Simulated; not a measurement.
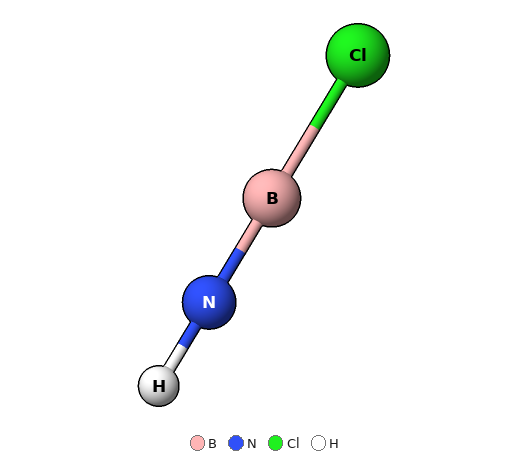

Harmonic vibrations computed with RKS PBE0-D4/def2-TZVP at a stationary point of the same level.

Minimum or transition state?

Answer. A minimum: no imaginary frequency, and the lowest mode lies at 363 cm⁻¹.

List the wavenumbers.

Answer. 7 modes: 363, 363, 406, 406, 696, 2033, 3906 cm⁻¹.

A run of the PBE0-D4/def2-TZVP vibrational analysis behind this (4 atoms in its input) took 9.5 s of wall time on 4 threads of Arm Neoverse V2. The host was shared, so the time is rough. The program was a development build.
